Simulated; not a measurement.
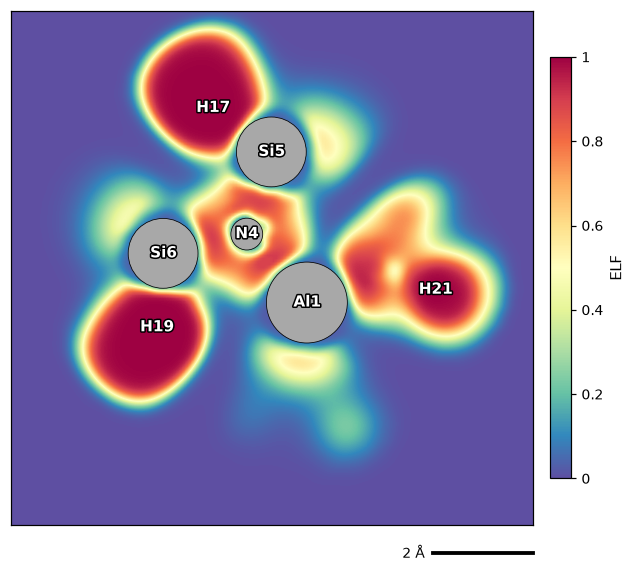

Figure. C$_{2}$H$_{15}$AlN$_{2}$Si$_{2}$. ELF on the plane of atoms Si5, N4 and Si6. Grey discs cover the atomic cores.

A transition-state structure; geometry: PBE0-D4/def2-TZVP.

These are results of RKS PBE0-D4/def2-TZVPP, not measurements.

```yaml
atoms:
  - { symbol: Al, position_ang: [-0.3868, 0.0479, -0.5720] }
  - { symbol: C, position_ang: [1.4395, 0.3996, -1.6726] }
  - { symbol: C, position_ang: [-1.5107, -1.1795, -1.5817] }
  - { symbol: N, position_ang: [0.0449, -0.2404, 1.1774] }
  - { symbol: Si, position_ang: [-0.2015, 0.9539, 2.3874] }
  - { symbol: Si, position_ang: [0.6942, -1.7728, 1.6155] }
  - { symbol: H, position_ang: [0.4454, 1.3927, -1.4137] }
  - { symbol: N, position_ang: [-0.6780, 1.9029, -0.8910] }
  - { symbol: H, position_ang: [1.6292, -0.6548, -1.4152] }
  - { symbol: H, position_ang: [2.2975, 0.9464, -1.2741] }
  - { symbol: H, position_ang: [1.4613, 0.4377, -2.7641] }
  - { symbol: H, position_ang: [-1.1073, -2.1965, -1.5816] }
  - { symbol: H, position_ang: [-1.6164, -0.8748, -2.6276] }
  - { symbol: H, position_ang: [-2.5170, -1.2349, -1.1541] }
  - { symbol: H, position_ang: [0.3878, 2.2673, 1.9855] }
  - { symbol: H, position_ang: [-1.6436, 1.2086, 2.6679] }
  - { symbol: H, position_ang: [0.4466, 0.5292, 3.6602] }
  - { symbol: H, position_ang: [-0.2114, -2.5663, 2.4939] }
  - { symbol: H, position_ang: [0.9156, -2.5533, 0.3627] }
  - { symbol: H, position_ang: [2.0010, -1.6509, 2.3202] }
  - { symbol: H, position_ang: [-1.3859, 2.2288, -1.5344] }
  - { symbol: H, position_ang: [-0.5045, 2.6093, -0.1885] }
```

**Interpret the plot.**

Atoms in the plane: Al, N, Si and H.
Si–N (1.72 Å): the ELF peaks at about 0.90 between the atoms: a shared but strongly polarised pair.
Al–N (1.82 Å): the ELF peaks at about 0.90 between the atoms (a shared but strongly polarised pair).

The PBE0-D4/def2-TZVPP run behind this (22 atoms in its input) took 2.1 s on one NVIDIA H100 GPU, with 4 threads of AMD EPYC 7R13. Command: `dft run in.yaml --threads 4 --pin off --events-out ev --progress --plain --max-ram 63488MiB --backend cuda --devices 0, --max-vram 37GiB`. The host and GPU were shared, and the program was a development build.
